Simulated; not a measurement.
# AgI: single-point calculation

System: AgI (P6₃/mmc, 4 atoms in the cell).
Method: DFT, PBEsol, all-electron LAPW, scalar-relativistic, no spin polarisation.

It belongs to a series of runs on one base structure; here: anti_NiAs relaxed under pressure, LAPW. Figures and captions count atoms from 1; the log counts them from 0 in places.

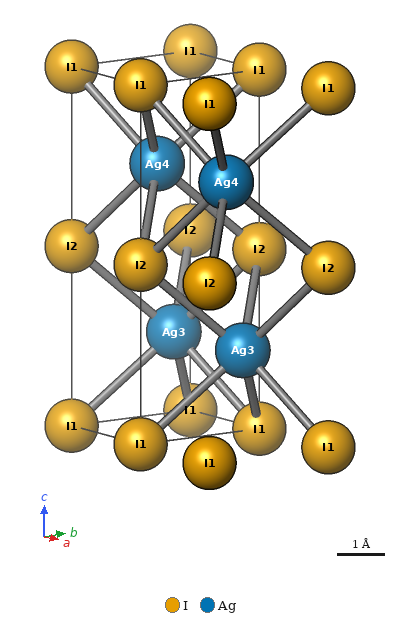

Fig. 1: The structure (ball-and-stick view of the cell of the calculation, repeated 2 × 1 × 1, seen slightly off an axis; atoms are numbered from 1 in the order of the input).

**Input file**
```yaml
crystal:
  lattice:
    - [4.0556635588, 0.0, 0.0]
    - [-2.0278317794, 3.5123076711, 0.0]
    - [0.0, 0.0, 7.7072878171]
  atoms:
    - { symbol: I, position: [0.0, 0.0, 0.0] }
    - { symbol: I, position: [0.0, 0.0, 0.5] }
    - { symbol: Ag, position: [0.3333333333, 0.6666666667, 0.25] }
    - { symbol: Ag, position: [0.6666666667, 0.3333333333, 0.75] }
kpoints:
  mp_grid: { grid: [9, 9, 5] }
scf:
  occupations: { method: fermi_dirac, width: 0.05 }
hamiltonian:
  xc: pbesol
  pseudopotentials: { kind: all_electron, lapw: { basis_error: 0.0005 } }
output:
  forces: true
  stress: true
  eigenvalues: true
  populations: true
```

Command:
```bash
dft run input.yaml --threads 2 --pin off --max-ram 5120MiB --backend cpu --events-out ev --progress --plain --runs-dir out
```

**Log**
```
I: projections on atomic orbitals take those of the free atom 1s2 2s2 2p6 3s2 3p6 3d10 4s2 4p6 4d10 5s2 5p5, of charge +0.00 (hamiltonian.pseudopotentials.projection_atoms)
Ag: projections on atomic orbitals take those of the free atom 1s2 2s2 2p6 3s2 3p6 3d10 4s2 4p6 4d10 5s1, of charge +0.00 (hamiltonian.pseudopotentials.projection_atoms)
LAPW: plane waves up to 7.633 Å⁻¹, error target 5.0e-4 eV per atom; small_component_spin mean_spin; Ag in spheres of 1.543 Å, 19 of its electrons in bands, Dirac shells []; I in spheres of 1.490 Å, 25 of its electrons in bands, Dirac shells [] (how accurate: hamiltonian.pseudopotentials.lapw.basis_error, Limitations)
Engine: dft, aarch64-unknown-linux-gnu
Pseudopotentials: kind: all_electron
Pseudopotential: I, LAPW, valence charge 25, lapw/all_electron/scalar/gaussian/I, Koelling and Harmon's equation, gaussian nucleus
Pseudopotential: Ag, LAPW, valence charge 19, lapw/all_electron/scalar/gaussian/Ag, Koelling and Harmon's equation, gaussian nucleus
Functional definition: PBEsol
  exchange = pbesol_x
  correlation = pbesol_c
Crystal: 4 atoms, lattice volume = 109.788 Å³
Basis set: ecut = 221.96481581101162 eV, 835 PW (Γ), exchange–correlation at level 2
Bands: 53, of which v1, the nominal top of the filled ones, is band 44 counted from 1 (43 counted from 0)
Symmetry: 24 space group operations
Space group: P63/mmc (ITA 194), of the structure as read, at distance tolerance 4.8e-5 Å
k-points: 36 of 405
Non-local potential: I, projectors of the file, none
Non-local potential: Ag, projectors of the file, none
Initial density: superposition of atomic densities (chi_scale 0.1, normalization cell, long waves kept (reshape's long-wave potential 0.00 eV rms))
Initial wavefunctions: plane waves of lowest kinetic energy (no species holds an atomic orbital)
Functional: x = pbesol(κ = 0.804, μ = 0.12345679012345678), c = pbesol(β = 0.046)
iter 1 solved again at ethr=3.48e-4 eV; its pass at ethr=1.00e-1 eV (dr2=3.07e-1 eV) is discarded
SCF iter   1: F=—  HF=-676299.013863 eV  |F-HF|=—  |Δ(HF+E_count)|=         —  Δρ=1.14e-2  dr2=3.08e-1  ethr=3.48e-4  ⟨swp⟩=3.0  Hψ=12374  notcnv=0
preconditioner: auto → Resta (q_TF=auto, 2.630 Å⁻¹)  ε∞=5.7  [insulator: Δε(μ)=0.409 eV  Ē_g=9.777 eV  σ=0.050 eV  W_gap=0.96  n_scr=36 (ndim 8)  ℏωp=21.3 eV  f_vac=0.072  D(μ)=0.04/eV (n_scr^D=0)  ε∞_Penn≈5.7]
SCF iter   2: F=—  HF=-676298.799393 eV  |F-HF|=—  |Δ(HF+E_count)|=   2.14e-1  Δρ=4.07e-3  dr2=3.84e-2  ethr=3.48e-4  ⟨swp⟩=2.4  Hψ=5889  notcnv=0  defer=1
SCF iter   3: F=—  HF=-676298.762249 eV  |F-HF|=—  |Δ(HF+E_count)|=   3.71e-2  Δρ=4.12e-3  dr2=4.31e-2  ethr=4.36e-5  ⟨swp⟩=2.0  Hψ=5550  notcnv=0
SCF iter   4: F=—  HF=-676298.751732 eV  |F-HF|=—  |Δ(HF+E_count)|=   1.05e-2  Δρ=1.76e-3  dr2=8.53e-3  ethr=4.36e-5  ⟨swp⟩=2.0  Hψ=5548  notcnv=0
iter 5 solved again at ethr=2.25e-7 eV; its pass at ethr=9.69e-6 eV (dr2=1.98e-4 eV) is discarded
SCF iter   5: F=—  HF=-676298.750848 eV  |F-HF|=—  |Δ(HF+E_count)|=   8.84e-4  Δρ=2.77e-4  dr2=1.98e-4  ethr=2.25e-7  ⟨swp⟩=2.0  Hψ=9440  notcnv=0
SCF iter   6: F=—  HF=-676298.750870 eV  |F-HF|=—  |Δ(HF+E_count)|=   2.18e-5  Δρ=8.85e-5  dr2=1.44e-5  ethr=2.25e-7  ⟨swp⟩=2.0  Hψ=5549  notcnv=0
SCF iter   7: F=—  HF=-676298.750876 eV  |F-HF|=—  |Δ(HF+E_count)|=   5.92e-6  Δρ=3.66e-5  dr2=2.11e-6  ethr=1.64e-8  ⟨swp⟩=2.8  Hψ=5593  notcnv=0
SCF iter   8: F=—  HF=-676298.750877 eV  |F-HF|=—  |Δ(HF+E_count)|=   9.58e-7  Δρ=1.13e-5  dr2=2.25e-7  ethr=2.40e-9  ⟨swp⟩=3.0  Hψ=5777  notcnv=0
SCF iter   9: F=-676298.750877 eV  HF=-676298.750877 eV  |F-HF|=5.76e-8  |Δ(HF+E_count)|=   2.63e-7  Δρ=4.25e-6  dr2=4.10e-8  ethr=2.56e-10  ⟨swp⟩=3.0  Hψ=5873  notcnv=0
SCF 1 converged in 9 iterations: F = -676298.750877 eV  dr2 = 4.10e-8
SCF converged after 9 iterations
Free energy (F): -676298.750877 eV
Harris-Foulkes:  -676298.750877 eV  (|F-HF|=5.76e-8)
Internal energy: -676298.749699 eV  (E = F + TS)
E sigma→0 (E₀):  -676298.750288 eV
Entropy (-TS):   -0.001178 eV (-0.295 meV/atom)
Fermi energy:    11.811050 eV
--- Per-component energies (eV) ---
  E_band       = -3207.713911
  E_kinetic    = 712012.309568
  E_xc         = -17713.049203
  E_electrostatic = -1370598.010064  (all electrons and nuclei)
  E_smearing   = -0.001178  (= −TS)
  E_closure    = 0.000000  (closes the sum)
  E_atoms      = -676288.522541  (free atoms, spherical and without spin; not in F)
  Σ components = -676298.750877   (vs F -676298.750877, Δ=0.00e0)
  Basis errors (estimates in eV, not in F): energy 1.9e-4 per atom: plane waves 1.7e-4 (9.2e-5 summed), levels above the bands 2.5e-73, relativity 3.4e-9, radial functions 2.0e-5, core shells 7.3e-8; eigenvalues (radial functions only) 6.7e-7; not estimated: angular momenta, meshes, grids; target (lapw.basis_error) 5.0e-4; muffin-tin radii Ag 1.543 Å, I 1.490 Å
--- Forces (eV/Å), atoms counted from 1 ---
  atom   1  I      0.00000000     0.00000000    -0.00000000
  atom   2  I     -0.00000000     0.00000000     0.00000000
  atom   3  Ag    -0.00000000    -0.00000000    -0.00000000
  atom   4  Ag     0.00000000     0.00000000     0.00000000
  max |Σ_I F_I| component: 2.89e-19 eV/Å
--- Stress (GPa, compression-positive) ---
       -0.076959      -0.000000       0.000000
       -0.000000      -0.076959      -0.000000
        0.000000      -0.000000      -0.064819
  P = ⅓ Tr σ = -0.0729 GPa (-0.729 kbar)
--- Band table (eV; the first three rows and the last of 36) ---
  k-point 0: bands = ["-163.2933", "-163.2933", "-110.3777", "-110.3777", "-110.3487", "-110.3487", "-110.3487", "-110.3487", "-79.2243", "-79.2243", "-42.7725", "-42.7725", "-42.7724", "-42.7724", "-42.7504", "-42.7500", "-33.2916", "-33.2890", "-33.2820", "-33.2820", "-33.2815", "-33.2815", "-33.2572", "-33.2572", "-33.2572", "-33.2572", "-1.7859", "-1.1924", "5.7925", "7.6353", "7.6353", "7.8801", "7.8801", "7.9587", "8.0563", "8.0563", "8.1097", "8.1097", "8.3946", "9.7489", "10.9987", "10.9987", "11.2448", "11.2448", "12.1638", "15.9930", "16.6447", "17.5289", "17.5894", "17.5894", "20.6734", "20.6734", "20.9513"]
  k-point 1: bands = ["-163.2933", "-163.2933", "-110.3777", "-110.3777", "-110.3487", "-110.3487", "-110.3487", "-110.3487", "-79.2243", "-79.2243", "-42.7725", "-42.7725", "-42.7724", "-42.7724", "-42.7504", "-42.7501", "-33.2913", "-33.2892", "-33.2819", "-33.2819", "-33.2815", "-33.2815", "-33.2572", "-33.2572", "-33.2572", "-33.2572", "-1.7369", "-1.2586", "6.0180", "7.6432", "7.6432", "7.8235", "7.8235", "7.8670", "8.0993", "8.0993", "8.1244", "8.1244", "8.4022", "9.2262", "11.0112", "11.0112", "11.2086", "11.2086", "12.7385", "15.3737", "17.3177", "17.7675", "17.7712", "17.7712", "19.8853", "19.8853", "20.8945"]
  k-point 2: bands = ["-163.2933", "-163.2933", "-110.3777", "-110.3777", "-110.3487", "-110.3487", "-110.3487", "-110.3487", "-79.2243", "-79.2243", "-42.7725", "-42.7725", "-42.7724", "-42.7724", "-42.7503", "-42.7501", "-33.2907", "-33.2899", "-33.2818", "-33.2818", "-33.2817", "-33.2817", "-33.2572", "-33.2572", "-33.2572", "-33.2572", "-1.6021", "-1.4205", "6.6302", "7.4064", "7.6742", "7.6742", "7.7371", "7.7371", "8.1452", "8.1452", "8.1486", "8.1486", "8.4427", "8.6223", "11.0537", "11.0537", "11.1281", "11.1281", "13.6885", "14.5594", "18.1153", "18.2546", "18.2748", "18.2748", "19.0089", "19.0089", "20.9123"]
  k-point 35: bands = ["-163.2933", "-163.2933", "-110.3777", "-110.3777", "-110.3487", "-110.3487", "-110.3487", "-110.3487", "-79.2242", "-79.2242", "-42.7734", "-42.7733", "-42.7733", "-42.7733", "-42.7501", "-42.7501", "-33.2900", "-33.2892", "-33.2821", "-33.2821", "-33.2818", "-33.2818", "-33.2565", "-33.2565", "-33.2564", "-33.2564", "-0.9384", "-0.8240", "6.6835", "6.6835", "7.0288", "7.2889", "7.7430", "7.7430", "8.2506", "8.2506", "8.3921", "8.3921", "8.4689", "8.5182", "9.2433", "9.2433", "9.9464", "10.5587", "14.4746", "14.4746", "15.7773", "15.7773", "18.9089", "19.2868", "19.2868", "20.0707", "20.0707"]
--- Löwdin populations: 4 sites ---
  site symbol       q [e]
     0      I     53.3354
     1      I     53.3354
     2     Ag     46.5442
     3     Ag     46.5442
  spilling = 0.001204 (of n_electrons = 200.000000)
```

**File populations.tsv**
```
# site	symbol	l	j	q
# orbitals = lowdin
# n_electrons = 200.000000
# spilling = 0.001204
# projection_atom_I: 1s2 2s2 2p6 3s2 3p6 3d10 4s2 4p6 4d10 5s2 5p5
# projection_atom_Ag: 1s2 2s2 2p6 3s2 3p6 3d10 4s2 4p6 4d10 5s1
0	I	0_1S	-	2.000000
0	I	0_2S	-	1.999990
0	I	0_3S	-	1.999849
0	I	0_4S	-	1.998154
0	I	0_5S	-	1.936507
0	I	1_2P	-	6.000000
0	I	1_3P	-	5.999990
0	I	1_4P	-	5.999348
0	I	1_5P	-	5.401938
0	I	2_3D	-	9.999998
0	I	2_4D	-	9.999637
1	I	0_1S	-	2.000000
1	I	0_2S	-	1.999990
1	I	0_3S	-	1.999849
1	I	0_4S	-	1.998154
1	I	0_5S	-	1.936507
1	I	1_2P	-	6.000000
1	I	1_3P	-	5.999990
1	I	1_4P	-	5.999348
1	I	1_5P	-	5.401938
1	I	2_3D	-	9.999998
1	I	2_4D	-	9.999637
2	Ag	0_1S	-	2.000000
2	Ag	0_2S	-	1.999989
2	Ag	0_3S	-	1.999819
2	Ag	0_4S	-	1.996890
2	Ag	0_5S	-	0.602566
2	Ag	1_2P	-	6.000000
2	Ag	1_3P	-	5.999995
2	Ag	1_4P	-	5.999662
2	Ag	2_3D	-	9.999997
2	Ag	2_4D	-	9.945275
3	Ag	0_1S	-	2.000000
3	Ag	0_2S	-	1.999989
3	Ag	0_3S	-	1.999819
3	Ag	0_4S	-	1.996890
3	Ag	0_5S	-	0.602566
3	Ag	1_2P	-	6.000000
3	Ag	1_3P	-	5.999995
3	Ag	1_4P	-	5.999662
3	Ag	2_3D	-	9.999997
3	Ag	2_4D	-	9.945275
```

**Results in brief**

| quantity | value |
| --- | --- |
| outcome | converged |
| space group (tolerance 0.01 Å) | P6₃/mmc (194) |
| electrons in bands (core shells apart) | 88 |
| free energy | −676298.7509 eV |
| Fermi energy | 11.811 eV |
| pressure | −0.07 GPa |
| largest force (length of the vector) | under 0.001 eV/Å |
| hardware | 2 threads of Arm Neoverse V1, 24 GiB of memory available, shared host |
| wall time | 23 s (CPU time 46 s) |
| peak memory | 0.58 GiB |
